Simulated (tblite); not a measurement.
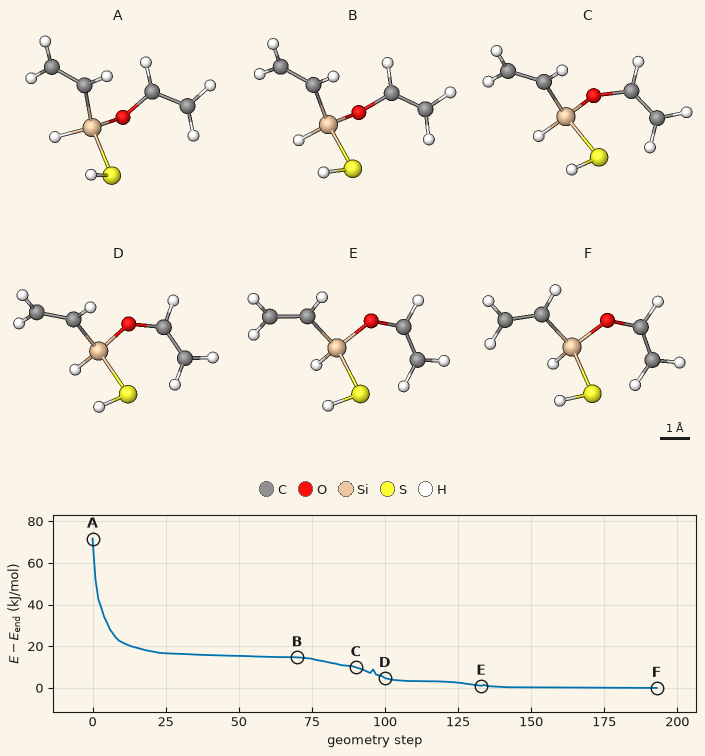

Frames of a relaxation of C4H8OSSi, marked on the history of the run. A ball-and-stick model, seen at a tilt.

These are results of GFN2-xTB geometry optimisation, gas phase (tblite 0.8.0), not measurements. 

What happens along the run?

Answer. An H atom moves most after the best rigid fit: 1.66 Å. Largest moves by element: H 1.66 Å, O 1.64 Å, C 0.86 Å, S 0.80 Å, Si 0.74 Å. Among the contacts that change: O–Si 1.737 → 1.621 Å, H–S 1.414 → 1.323 Å, C–O 1.384 → 1.348 Å, C–H 1.108 → 1.079 Å. Bond angles that change, for instance: C–O–Si 121.2° → 133.5°, Si–S–H 106.1° → 96.3°, C–C–O 116.7° → 126.2°. Among other motions, groups turn about O–Si by about 145°, C–O by about 105°, C–Si by about 50°. Over 193 geometry steps the energy falls by 71.7 kJ/mol. From step 0 to 70: an H atom moves most (0.50 Å), energy −57.0 kJ/mol. From step 70 to 90: an H atom moves most (0.70 Å), energy −4.78 kJ/mol. From step 90 to 100: the O atom moves most (0.49 Å), energy −5.18 kJ/mol. From step 100 to 133: H atoms move most (0.48 Å), energy −3.68 kJ/mol. From step 133 to 193: an H atom moves most (0.45 Å), energy −1.04 kJ/mol.

```tsv
step	E − E(0), kJ/mol
0	0.00
1	-19.43
2	-29.14
3	-33.20
4	-37.66
5	-40.50
6	-43.67
7	-45.57
8	-47.53
9	-48.93
10	-49.70
20	-54.07
29	-55.27
39	-55.87
49	-56.25
58	-56.69
68	-56.91
77	-58.36
87	-60.97
97	-65.30
106	-68.19
116	-68.48
126	-69.29
135	-70.78
145	-71.39
154	-71.42
164	-71.49
174	-71.56
183	-71.65
193	-71.69
```

Cost: the GFN2-xTB geometry optimisation behind this (15 atoms in its input) took 3.7 s of wall time on one thread of Intel Xeon at 2.5 GHz, with a peak memory of 0.18 GiB. The host was shared, so the time is rough.
